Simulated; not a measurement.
System: Ti$_{10}$N$_{10}$O (slab).

```cif
data_structure
_symmetry_space_group_name_H-M 'P 1'
_symmetry_Int_Tables_number 1
_cell_length_a 5.9963
_cell_length_b 5.9963
_cell_length_c 22.4800
_cell_angle_alpha 90.000
_cell_angle_beta 90.000
_cell_angle_gamma 90.000
_cell_volume 808.27
loop_
_atom_site_label
_atom_site_type_symbol
_atom_site_fract_x
_atom_site_fract_y
_atom_site_fract_z
_atom_site_occupancy
Ti1 Ti 0.00000 0.00000 0.28701 1
N1 N 0.25336 0.25336 0.31005 1
Ti2 Ti 0.00000 0.50000 0.31549 1
N2 N 0.25336 0.74664 0.31005 1
Ti3 Ti 0.50000 0.00000 0.31549 1
N3 N 0.74664 0.25336 0.31005 1
Ti4 Ti 0.50000 0.50000 0.31601 1
N4 N 0.74664 0.74664 0.31005 1
Ti5 Ti 0.24300 0.24300 0.40504 1
N5 N 0.50000 0.50000 0.40410 1
Ti6 Ti 0.24300 0.75700 0.40504 1
N6 N 0.50000 0.00000 0.40526 1
Ti7 Ti 0.75700 0.24300 0.40504 1
N7 N 0.00000 0.50000 0.40526 1
Ti8 Ti 0.75700 0.75700 0.40504 1
N8 N 0.00000 0.00000 0.40502 1
Ti9 Ti 0.00000 0.00000 0.50000 1
N9 N 0.24996 0.24996 0.50000 1
Ti10 Ti 0.00000 0.50000 0.50000 1
N10 N 0.24996 0.75004 0.50000 1
Ti11 Ti 0.50000 0.00000 0.50000 1
N11 N 0.75004 0.24996 0.50000 1
Ti12 Ti 0.50000 0.50000 0.50000 1
N12 N 0.75004 0.75004 0.50000 1
Ti13 Ti 0.24300 0.24300 0.59496 1
N13 N 0.50000 0.50000 0.59590 1
Ti14 Ti 0.24300 0.75700 0.59496 1
N14 N 0.50000 0.00000 0.59474 1
Ti15 Ti 0.75700 0.24300 0.59496 1
N15 N 0.00000 0.50000 0.59474 1
Ti16 Ti 0.75700 0.75700 0.59496 1
N16 N 0.00000 0.00000 0.59498 1
Ti17 Ti 0.00000 0.00000 0.71299 1
N17 N 0.25336 0.25336 0.68995 1
Ti18 Ti 0.00000 0.50000 0.68451 1
N18 N 0.25336 0.74664 0.68995 1
Ti19 Ti 0.50000 0.00000 0.68451 1
N19 N 0.74664 0.25336 0.68995 1
Ti20 Ti 0.50000 0.50000 0.68398 1
N20 N 0.74664 0.74664 0.68995 1
O1 O 0.00000 0.00000 0.78572 1
O2 O 0.00000 0.00000 0.21429 1
```

Computed without spin polarisation.

Method: DFT PBE, scalar-relativistic, plane waves, PAW.

Predict the valence pseudo-density and electron localisation function between the atoms.

Ti–O (1.63 Å): the density is about 1.8 e/Å³ at the midpoint; the ELF peaks at about 0.75 in the valence shell of O, 0.5 Å from its nucleus, and is about 0.35 at the midpoint.
Ti–N (2.14 Å): ρ at the midpoint is about 0.5 e/Å³; the ELF peaks at about 0.80 in the valence shell of N, 0.6 Å from its nucleus, and is about 0.20 at the midpoint (no shared electron pair shows on this line).

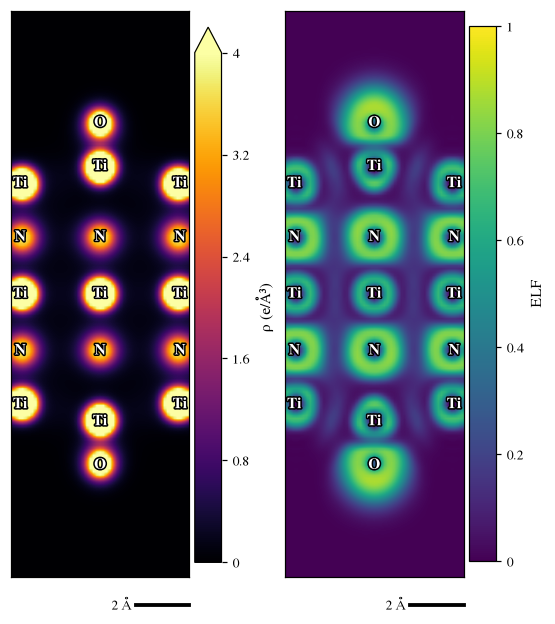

Computed valence pseudo-density and electron localisation function on the (100) plane of the calculation cell, a cut from vacuum to vacuum, in this order. 

Cost: the PBE relaxation behind this (42 atoms in its input) took 7.4 min on 4 threads of Intel Xeon Platinum 8375C (Ice Lake), with a peak memory of 4 GiB. Launch command: `dft run input.yaml --threads 4 --pin off --max-ram 14336MiB --backend cpu --events-out ev --progress --plain --runs-dir out`. The host was shared, and the program was a development build.
